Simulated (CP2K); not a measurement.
# CH3BO2 (SMILES O=CBO): AM1

Aim: the vertical ionisation energy of CH3BO2 at AM1, from 2 runs. 

The calculation is run with CP2K 2026.2.

3 further runs of the same task are left out: 2 that didn't finish, 1 set aside as unsound or not needed.

### 1 Starting point

CH3BO2 has 7 atoms, charge 0, and is taken as a singlet. As SMILES, `O=CBO`. The shape is that of a GFN2-xTB optimisation. This is one conformer, not always the lowest.

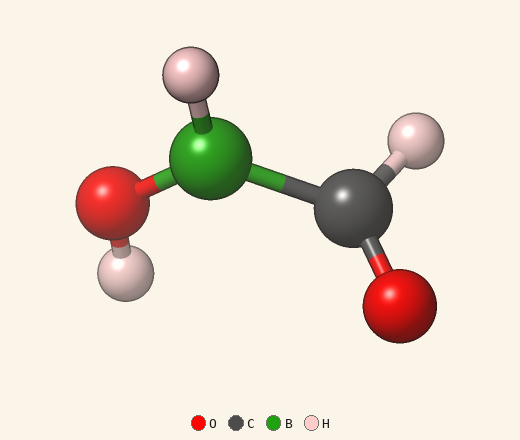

Viewed from a chosen angle; oxygen red, carbon dark grey, boron green, hydrogen pink.

### 2 Energy and gradient at AM1

molecule.xyz reads:

```xyz
7

O     -1.113460    -1.598740     0.178380
C     -0.091040    -1.006300    -0.077830
B      0.342040     0.467570     0.373330
O     -0.145960     1.573850    -0.157520
H      0.681550    -1.531850    -0.697550
H      1.169150     0.591070     1.195610
H     -0.842270     1.504380    -0.814420
```

job.inp reads:

```
&global
  project_name job
  run_type ENERGY_FORCE
  print_level MEDIUM
&end global
&force_eval
  method Quickstep
  &dft
    &qs
      method AM1
      eps_default 1.0E-10
      &se
        &coulomb
          cutoff [angstrom] 50
          rc_range [angstrom] 0
        &end coulomb
        &exchange
          cutoff [angstrom] 50
          rc_range [angstrom] 0
        &end exchange
      &end se
    &end qs
    &poisson
      periodic NONE
      poisson_solver ANALYTIC
    &end poisson
    &scf
      scf_guess ATOMIC
      eps_scf 1.0E-07
      max_scf 80
      &diagonalization
        algorithm STANDARD
      &end diagonalization
      &mixing
        method DIRECT_P_MIXING
        alpha 0.4
      &end mixing
    &end scf
    &print
      &moments
        periodic F
        reference COM
        max_moment 1
      &end moments
      &mo ON
        energies T
        occupation_numbers T
        ndigits 6
        &each
          qs_scf 0
        &end each
        add_last NUMERIC
      &end mo
      &hirshfeld OFF
      &end hirshfeld
    &end print
  &end dft
  &subsys
    &cell
      abc 12.3 13.2 12
      periodic NONE
    &end cell
    &topology
      coord_file_name molecule.xyz
      coord_file_format XYZ
      &center_coordinates
      &end center_coordinates
    &end topology
  &end subsys
  &print
    &forces ON
    &end forces
  &end print
&end force_eval
```

Started as:

```console
$ OMP_NUM_THREADS=1 cp2k.psmp -i job.inp -o job.out
```

The program printed:

```text
CP2K| version string:                                       CP2K version 2026.2
[...]
 GLOBAL| Method name                                                        CP2K
[...]
 GLOBAL| Run type                                                   ENERGY_FORCE
[...]
                             - Atoms:                                          7
[...]
                             - Spherical basis functions:                     19
[...]
 Number of electrons:                                                         22
[...]
     1 P_Mix/Diag. 0.40E+00    0.0     0.66573964       -26.5392528998 -2.65E+01
[...]
    21 DIIS/Diag.  0.57E-07    0.0     0.00000009       -32.3619359601  7.11E-15
  *** SCF run converged in    21 steps ***
  Core-core repulsion energy [eV]:                           1218.40207246976229
  Core Hamiltonian energy [eV]:                             -1429.41280740806201
  Two-electron integral energy [eV]:                        -1339.20465362926529
  Electronic energy [eV]:                                   -2099.01513422269454
  Total energy [eV]:                                         -880.61306175293225
  Atomic reference energy [eV]:                               876.15989376514369
  Heat of formation [kcal/mol]:                              -102.69250152218662
[...]
 SE_DIPOLE| Moment [Debye]         -1.01701633      -0.99375260       1.27910667
 SE_DIPOLE| Derivative [a.u.]       0.00000000       0.00000000       0.00000000
 ENERGY| Total FORCE_EVAL ( QS ) energy [hartree]            -32.361935960149928
 FORCES| Atomic forces [hartree/bohr]
 FORCES|   Atom     x               y               z               |f|
 FORCES|      1 -3.95428286E-02 -1.23627734E-02  1.55656168E-02   4.42579020E-02
 FORCES|      2  4.53560095E-02  3.98409622E-02 -1.09423843E-02   6.13531225E-02
 FORCES|      3 -2.84489733E-02 -3.96262547E-02 -2.22763505E-02   5.36266718E-02
 FORCES|      4  7.28609284E-03  1.50812167E-02  5.37958428E-03   1.75917643E-02
 FORCES|      5  4.63927967E-03  6.93927944E-03  1.81725338E-03   8.54277033E-03
 FORCES|      6  9.61777862E-03  4.24383025E-03  8.61553014E-03   1.35918770E-02
 FORCES|      7  1.09264129E-03 -1.41162605E-02  1.84075025E-03   1.42776412E-02
 FORCES| Sum     2.49800181E-16  9.02056208E-16  0.00000000E+00
 FORCES| Total atomic force                                       9.36005092E-16
[...]
```

Wall time 0.22 s (1 thread of Arm Neoverse V2, shared host).

### 3 The doublet cation

molecule.xyz is that of step 2.

job.inp reads:

```
&FORCE_EVAL
    METHOD QS
    &DFT
        CHARGE 1
        MULTIPLICITY 2
        UKS T
        &QS
            METHOD AM1
            EPS_DEFAULT 1.0E-10
            &SE
                &COULOMB
                    CUTOFF [angstrom] 50
                    RC_RANGE [angstrom] 0
                &END COULOMB
                &EXCHANGE
                    CUTOFF [angstrom] 50
                    RC_RANGE [angstrom] 0
                &END EXCHANGE
            &END SE
        &END QS
        &POISSON
            PERIODIC NONE
            POISSON_SOLVER ANALYTIC
        &END POISSON
        &SCF
            SCF_GUESS ATOMIC
            EPS_SCF 1.0E-07
            MAX_SCF 50
            &OT ON
                MINIMIZER DIIS
                PRECONDITIONER FULL_ALL
            &END OT
            &OUTER_SCF
                EPS_SCF 1.0E-07
                MAX_SCF 5
            &END OUTER_SCF
        &END SCF
        &PRINT
            &MOMENTS
                PERIODIC F
                REFERENCE COM
                MAX_MOMENT 1
            &END MOMENTS
            &MO_CUBES
                NLUMO 3
                NHOMO -1
                WRITE_CUBE F
            &END MO_CUBES
            &HIRSHFELD OFF
            &END HIRSHFELD
        &END PRINT
    &END DFT
    &SUBSYS
        &CELL
            ABC [angstrom] 12.3 13.2 12
            PERIODIC NONE
        &END CELL
        &TOPOLOGY
            COORD_FILE_NAME molecule.xyz
            COORD_FILE_FORMAT XYZ
            &CENTER_COORDINATES
            &END CENTER_COORDINATES
        &END TOPOLOGY
    &END SUBSYS
    &PRINT
        &FORCES ON
        &END FORCES
    &END PRINT
&END FORCE_EVAL

&GLOBAL
    PROJECT_NAME job
    RUN_TYPE ENERGY_FORCE
    PRINT_LEVEL MEDIUM
&END GLOBAL
```

Started as:

```console
$ OMP_NUM_THREADS=1 cp2k.psmp -i job.inp > job.out 2>&1
```

The program printed:

```text
CP2K| version string:                                       CP2K version 2026.2
[...]
 GLOBAL| Method name                                                        CP2K
[...]
 GLOBAL| Run type                                                   ENERGY_FORCE
[...]
                             - Atoms:                                          7
[...]
                             - Spherical basis functions:                     19
[...]
 Number of electrons:                                                         11
[...]
     1 OT DIIS     0.15E+00    0.0     0.29777682       -25.9139178318 -2.59E+01
[...]
    15 OT DIIS     0.15E+00    0.0     0.00000008       -32.0124404587 -5.49E-12
  *** SCF run converged in    15 steps ***
  Core-core repulsion energy [eV]:                           1218.40207246976229
  Core Hamiltonian energy [eV]:                             -1387.59153833335790
  Two-electron integral energy [eV]:                        -1403.82667928900719
  Electronic energy [eV]:                                   -2089.50487797786127
  Total energy [eV]:                                         -871.10280550809898
  Atomic reference energy [eV]:                               876.15989376514369
  Heat of formation [kcal/mol]:                               116.61923488143415
[...]
 SE_DIPOLE| Moment [Debye]         -1.49863581       1.95195067       1.33794311
 SE_DIPOLE| Derivative [a.u.]       0.00000000       0.00000000       0.00000000
 *** WARNING in qs_scf_post_se.F:140 :: Printing of MO cube files not ***
 *** implemented for Semi-Empirical method.                           ***
 ENERGY| Total FORCE_EVAL ( QS ) energy [hartree]            -32.012440458746937
 FORCES| Atomic forces [hartree/bohr]
 FORCES|   Atom     x               y               z               |f|
 FORCES|      1 -5.18965464E-03  6.68520613E-03  8.56428408E-03   1.20404094E-02
 FORCES|      2 -9.65775547E-03 -1.09544375E-02 -5.90157259E-03   1.57512063E-02
 FORCES|      3 -2.08939927E-02  4.08787403E-02 -2.13590022E-02   5.06343492E-02
 FORCES|      4  1.11933517E-02 -3.03336732E-02  1.28320690E-02   3.47862738E-02
 FORCES|      5  1.45802750E-02  2.78924369E-03 -4.70955832E-03   1.55738319E-02
 FORCES|      6  1.31152470E-02 -7.43474537E-03  1.42333212E-02   2.07333686E-02
 FORCES|      7 -3.14747083E-03 -1.63033410E-03 -3.65954113E-03   5.09478196E-03
 FORCES| Sum     5.55111512E-17  2.49800181E-16  1.11022302E-16
 FORCES| Total atomic force                                       2.78940083E-16
[...]
```

Run time: 0.92 s. Hardware: 1 thread of Arm Neoverse V2, shared host.

### 4 Outcome

At AM1:

| quantity | value |
| --- | --- |
| singlet CH3BO2: total energy | -32.36194 Eh |
| singlet CH3BO2: dipole moment | 1.91 D |
| singlet CH3BO2: HOMO energy | -9.94 eV |
| singlet CH3BO2: heat of formation at this unrelaxed shape | -102.7 kcal/mol |
| singlet CH3BO2: largest force on an atom | 3.155 eV/Å |
| doublet cation: total energy | -32.01244 Eh |
| doublet cation: heat of formation at this unrelaxed shape | 116.6 kcal/mol |
| doublet cation: largest force on an atom | 2.604 eV/Å |
| vertical ionisation energy (to the doublet cation) | 9.510 eV |

**Reading.** Removing an electron at fixed nuclei costs 9.51 eV (918 kJ/mol). The largest force (singlet CH3BO2) is 3.15 eV/Å: the shape isn't a stationary point for this species at this level.
